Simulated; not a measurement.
# Geometry relaxation of SiNH₃

- system: SiNH₃
- method: B3LYP/def2-SVP, RKS

Figures and captions count atoms from 1; the log counts them from 0 in places.

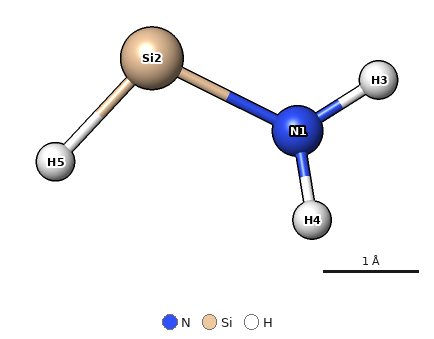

**Figure 1.** The input geometry (ball-and-stick view, seen on its broad side; atoms are numbered from 1 in the order of the input). Bond lengths as drawn: H–N 1.01 Å, H–Si 1.49 Å and N–Si 1.73 Å.

## Input
```yaml
crystal:
  periodic: [false, false, false]
  atoms:
    - {symbol: "N", position_ang: [-0.800100, 0.840300, -1.401300]}
    - {symbol: Si, position_ang: [-0.412600, 0.902100, 0.278900]}
    - {symbol: H, position_ang: [-1.356700, 0.089900, -1.777700]}
    - {symbol: H, position_ang: [-0.920900, 1.689300, -1.930000]}
    - {symbol: H, position_ang: [0.461600, 2.102100, 0.448200]}
basis:
  gaussian: {orbitals: def2-SVP}
hamiltonian: {xc: {name: B3LYP}}
relax: {}
```

Launch command:
```bash
dft run job.yaml --threads 1 --pin off --max-ram 3480MiB --events-out events.jsonl --progress --plain --runs-dir runs
```

## Output
```
The last accepted step is kept in runs//last_step.txt (removed where the run ends without a failure and the disk answers)
Functional definition: B3LYP
  name "B3LYP"
  parameter a0 = 0.2
  parameter ax = 0.72
  parameter ac = 0.81
  exchange = (1 - a0 - ax)*slater_x + ax*b88_x + a0*exact_x
  correlation = (1 - ac)*vwn_rpa_c + ac*lyp_c
496 factors; integrals over basis functions are off by at most 2.2e-4 eV
mean field evaluation 1: about -9406.6303 eV, gradient 5.4e1 eV
mean field evaluation 2: about -9383.2220 eV, gradient 1.0e2 eV
mean field evaluation 4: about -9412.5176 eV, gradient 2.4e0 eV
mean field evaluation 8: about -9412.5375 eV, gradient 9.0e-3 eV
mean field -9412.53750686 eV, -345.9043733302 hartree, gradient 8.3e-5 eV, S^2 0.000000; 0 other end points of the search recorded, 0 dependent functions left out
the calculation of the forces begins
reference -9412.53770574 eV, -345.9043806387 hartree; 12, 12 occupied and 35, 35 virtual orbitals, 496 factors
relax step   1: F+E_penalty+E_count = -9412.53750686 eV  Δ(F+E_penalty+E_count) = +0.000e0 eV  max|allowed force component| = 1.747e0 eV/Å  Δτ_max = 0.0000 Å  (21 SCF iters, accepted)
these checks for a lower state are left out or cut short: starts, cluster_reference, orbital_swaps, neighbouring_geometries, increment
496 factors; integrals over basis functions are off by at most 2.6e-4 eV
mean field evaluation 16: about -9412.7904 eV, gradient 1.7e-3 eV
mean field -9412.79036651 eV, -345.9136657507 hartree, gradient 1.8e-5 eV, S^2 0.000000; 0 other end points of the search recorded, 0 dependent functions left out
the calculation of the forces begins
reference -9412.79056926 eV, -345.9136732016 hartree; 12, 12 occupied and 35, 35 virtual orbitals, 496 factors
relax step   2: F+E_penalty+E_count = -9412.79036651 eV  Δ(F+E_penalty+E_count) = -2.529e-1 eV  max|allowed force component| = 6.624e-1 eV/Å  Δτ_max = 0.1958 Å  (25 SCF iters, accepted)
these checks for a lower state are left out or cut short: starts, cluster_reference, orbital_swaps, neighbouring_geometries, increment
496 factors; integrals over basis functions are off by at most 2.7e-4 eV
mean field -9412.80458958 eV, -345.9141884390 hartree, gradient 8.8e-6 eV, S^2 0.000000; 0 other end points of the search recorded, 0 dependent functions left out
the calculation of the forces begins
reference -9412.80479257 eV, -345.9141958987 hartree; 12, 12 occupied and 35, 35 virtual orbitals, 496 factors
relax step   3: F+E_penalty+E_count = -9412.80458958 eV  Δ(F+E_penalty+E_count) = -1.422e-2 eV  max|allowed force component| = 5.887e-1 eV/Å  Δτ_max = 0.0927 Å  (27 SCF iters, accepted)
these checks for a lower state are left out or cut short: starts, cluster_reference, orbital_swaps, neighbouring_geometries, increment
496 factors; integrals over basis functions are off by at most 2.5e-4 eV
mean field evaluation 32: about -9412.7787 eV, gradient 9.7e-6 eV
mean field -9412.77872125 eV, -345.9132377954 hartree, gradient 9.7e-6 eV, S^2 0.000000; 0 other end points of the search recorded, 0 dependent functions left out
the calculation of the forces begins
reference -9412.77892325 eV, -345.9132452186 hartree; 12, 12 occupied and 35, 35 virtual orbitals, 496 factors
relax step   4: F+E_penalty+E_count = -9412.77872125 eV  Δ(F+E_penalty+E_count) = +2.587e-2 eV  max|allowed force component| = 2.417e-1 eV/Å  Δτ_max = 0.1097 Å  (26 SCF iters, rejected (line search))
these checks for a lower state are left out or cut short: starts, cluster_reference, orbital_swaps, neighbouring_geometries, increment
496 factors; integrals over basis functions are off by at most 2.3e-4 eV
mean field -9412.80678372 eV, -345.9142690719 hartree, gradient 5.0e-5 eV, S^2 0.000000; 0 other end points of the search recorded, 0 dependent functions left out
the calculation of the forces begins
reference -9412.80698563 eV, -345.9142764921 hartree; 12, 12 occupied and 35, 35 virtual orbitals, 496 factors
relax step   5: F+E_penalty+E_count = -9412.80678372 eV  Δ(F+E_penalty+E_count) = -2.194e-3 eV  max|allowed force component| = 5.674e-1 eV/Å  Δτ_max = 0.0548 Å  (23 SCF iters, accepted)
these checks for a lower state are left out or cut short: starts, cluster_reference, orbital_swaps, neighbouring_geometries, increment
496 factors; integrals over basis functions are off by at most 2.4e-4 eV
mean field -9412.81930515 eV, -345.9147292261 hartree, gradient 2.3e-5 eV, S^2 0.000000; 0 other end points of the search recorded, 0 dependent functions left out
the calculation of the forces begins
reference -9412.81950731 eV, -345.9147366554 hartree; 12, 12 occupied and 35, 35 virtual orbitals, 496 factors
relax step   6: F+E_penalty+E_count = -9412.81930515 eV  Δ(F+E_penalty+E_count) = -1.252e-2 eV  max|allowed force component| = 4.876e-2 eV/Å  Δτ_max = 0.0359 Å  (21 SCF iters, accepted)
these checks for a lower state are left out or cut short: starts, cluster_reference, orbital_swaps, neighbouring_geometries, increment
496 factors; integrals over basis functions are off by at most 2.4e-4 eV
mean field -9412.81953106 eV, -345.9147375283 hartree, gradient 9.1e-6 eV, S^2 0.000000; 0 other end points of the search recorded, 0 dependent functions left out
the calculation of the forces begins
reference -9412.81973318 eV, -345.9147449560 hartree; 12, 12 occupied and 35, 35 virtual orbitals, 496 factors
relax step   7: F+E_penalty+E_count = -9412.81953106 eV  Δ(F+E_penalty+E_count) = -2.259e-4 eV  max|allowed force component| = 2.493e-2 eV/Å  Δτ_max = 0.0083 Å  (23 SCF iters, accepted)
these checks for a lower state are left out or cut short: starts, cluster_reference, orbital_swaps, neighbouring_geometries, increment
496 factors; integrals over basis functions are off by at most 2.4e-4 eV
mean field -9412.81966152 eV, -345.9147423224 hartree, gradient 8.2e-6 eV, S^2 0.000000; 0 other end points of the search recorded, 0 dependent functions left out
the calculation of the forces begins
reference -9412.81986367 eV, -345.9147497516 hartree; 12, 12 occupied and 35, 35 virtual orbitals, 496 factors
relax step   8: F+E_penalty+E_count = -9412.81966152 eV  Δ(F+E_penalty+E_count) = -1.305e-4 eV  max|allowed force component| = 1.770e-3 eV/Å  Δτ_max = 0.0047 Å  (21 SCF iters, accepted)
496 factors; integrals over basis functions are off by at most 2.4e-4 eV
mean field evaluation 64: about -9412.8197 eV, gradient 8.2e-3 eV
```

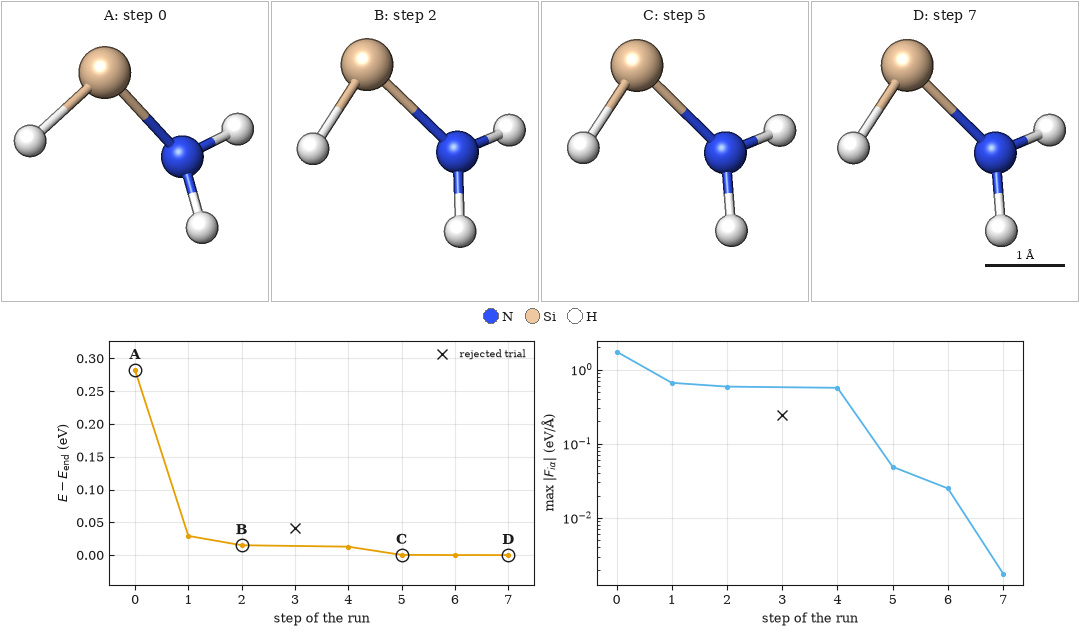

**Figure 2.** Frames of the relaxation (ball-and-stick view, seen at a tilt) above the curves, on which the letters mark them (the first geometry is step 0 here and step 1 in the log).

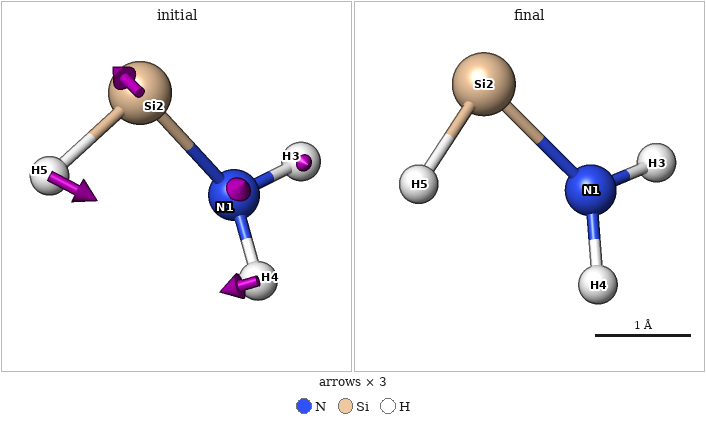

**Figure 3.** Before (left) and after (right) the relaxation, at one scale (ball-and-stick view, seen at a tilt). The pink arrows give the displacements, magnified 3 times. After 7 geometry steps the energy has fallen by 0.282 eV. The largest force component goes from 1.7 to 0.0018 eV/Å. The line search rejected the trial step at point 3 (counted from 0) and went back. The atom that moves furthest after the best rigid fit is H5 (0.19 Å). Largest moves by element: H 0.19 Å, Si 0.18 Å, N 0.13 Å. Among the contacts that change: Si2–H5 1.494 → 1.539 Å, N1–H3 1.007 → 1.017 Å. Among the angles that change: N1–Si2–H5 105.7° → 94.3°, Si2–N1–H4 120.5° → 127.0°. (Atoms are counted from 1 in the order of the input.)

```
mean field -9412.81966152 eV, -345.9147423224 hartree, gradient 8.2e-6 eV, S^2 0.000000; 1 other end points of the search recorded, 0 dependent functions left out
the calculation of the forces begins
reference -9412.81986367 eV, -345.9147497516 hartree; 12, 12 occupied and 35, 35 virtual orbitals, 496 factors
Total energy: -9412.81986367 eV, -345.9147497516 hartree
Atom 0 at    -0.880295     0.891106    -1.314506 Å, force    -0.000646    -0.000391    -0.001770 eV/Å
Atom 1 at    -0.312847     0.753130     0.308185 Å, force     0.000586     0.000309     0.000428 eV/Å
Atom 2 at    -1.392753     0.137278    -1.766174 Å, force    -0.000051     0.000558     0.000193 eV/Å
Atom 3 at    -0.765399     1.687279    -1.937350 Å, force     0.000195    -0.000631     0.000746 eV/Å
Atom 4 at     0.322594     2.154908     0.327944 Å, force    -0.000084     0.000156     0.000402 eV/Å
Dipole moment:    -0.144972     0.059462    -0.442566 e Å
```

## Trajectory as extended XYZ (Å, eV, eV/Å), 8 frames, from step=1 to step=8
```
5
Properties=species:S:1:pos:R:3:forces:R:3 step=1 energy=-9412.53751
N    -0.8001    0.8403   -1.4013    0.1929   0.8587   0.5845
Si   -0.4126    0.9021    0.2789   -0.2933  -1.7465   0.7484
H    -1.3567    0.0899   -1.7777   -0.3080  -0.3131  -0.0152
H    -0.9209    1.6893   -1.9300    0.3121   0.2988  -0.7235
H     0.4616    2.1021    0.4482    0.0963   0.9020  -0.5941
5
Properties=species:S:1:pos:R:3:forces:R:3 step=2 energy=-9412.79037
N    -0.8348    0.8573   -1.3401   -0.0119   0.6604   0.2514
Si   -0.3422    0.7533    0.3245    0.1637   0.3033  -0.3806
H    -1.4049    0.1326   -1.7667    0.0103   0.0039  -0.1271
H    -0.7838    1.7165   -1.9100    0.0180  -0.6624   0.2005
H     0.3370    2.1639    0.3104   -0.1801  -0.3053   0.0558
5
Properties=species:S:1:pos:R:3:forces:R:3 step=3 energy=-9412.80459
N    -0.9132    0.8941   -1.3073    0.2855   0.2862  -0.1269
Si   -0.3132    0.7500    0.3183   -0.0694   0.1671  -0.3306
H    -1.3835    0.1179   -1.7804    0.0691   0.2856   0.1028
H    -0.7521    1.7010   -1.9325   -0.1929  -0.5887   0.3416
H     0.3333    2.1607    0.3200   -0.0923  -0.1503   0.0132
5
Properties=species:S:1:pos:R:3:forces:R:3 step=4 energy=-9412.77872 accepted=F
N    -0.8660    0.8844   -1.3155   -0.0430   0.0464  -0.1129
Si   -0.2359    0.7217    0.2814   -0.2258   0.0936   0.0979
H    -1.4641    0.1786   -1.7375    0.1851  -0.1576  -0.0628
H    -0.7069    1.6568   -1.9600   -0.1580   0.0789   0.1262
H     0.2441    2.1822    0.3496    0.2417  -0.0613  -0.0484
5
Properties=species:S:1:pos:R:3:forces:R:3 step=5 energy=-9412.80678
N    -0.8619    0.9014   -1.3253   -0.2065  -0.0974  -0.2252
Si   -0.3225    0.7541    0.2852    0.2401   0.0205   0.5674
H    -1.3887    0.1391   -1.7352   -0.0877  -0.1330  -0.1617
H    -0.7862    1.6791   -1.9677    0.0870   0.2448  -0.1212
H     0.3307    2.1500    0.3610   -0.0329  -0.0348  -0.0593
5
Properties=species:S:1:pos:R:3:forces:R:3 step=6 energy=-9412.81931
N    -0.8819    0.8898   -1.3132    0.0058   0.0098  -0.0193
Si   -0.3098    0.7551    0.3089   -0.0300  -0.0488  -0.0047
H    -1.3943    0.1393   -1.7707    0.0050  -0.0270   0.0430
H    -0.7658    1.6832   -1.9384    0.0129   0.0432   0.0009
H     0.3231    2.1561    0.3314    0.0063   0.0228  -0.0200
5
Properties=species:S:1:pos:R:3:forces:R:3 step=7 energy=-9412.81953
N    -0.8795    0.8918   -1.3144    0.0004  -0.0115   0.0249
Si   -0.3161    0.7533    0.3095    0.0119   0.0074  -0.0102
H    -1.3895    0.1367   -1.7654   -0.0205  -0.0086  -0.0206
H    -0.7671    1.6893   -1.9355    0.0075   0.0029  -0.0120
H     0.3235    2.1526    0.3240    0.0006   0.0097   0.0179
5
Properties=species:S:1:pos:R:3:forces:R:3 step=8 energy=-9412.81966
N    -0.8803    0.8911   -1.3145   -0.0006  -0.0004  -0.0018
Si   -0.3128    0.7531    0.3082    0.0006   0.0003   0.0004
H    -1.3928    0.1373   -1.7662   -0.0001   0.0006   0.0002
H    -0.7654    1.6873   -1.9373    0.0002  -0.0006   0.0007
H     0.3226    2.1549    0.3279   -0.0001   0.0002   0.0004
```

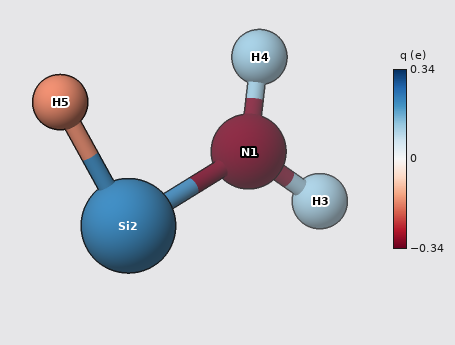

**Figure 4.** Mulliken charges, as the colour of each atom (ball-and-stick view, seen at a tilt; atoms are numbered from 1 in the order of the input). By element: N −0.33, Si +0.22 and H −0.16 to +0.13 e.

## Summary

| quantity | value |
| --- | --- |
| outcome | converged |
| total energy | −345.914750 hartree |
| basis functions | 47 |
| largest force | 0.002 eV/Å |
| SCF solution under orbital rotations | stable |
| dipole moment | 2.26 D |
| hardware | 1 thread of Arm Neoverse V1, 24 GiB of memory available, shared host |
| wall time | 8.1 s |
| peak memory | 0.1 GiB |
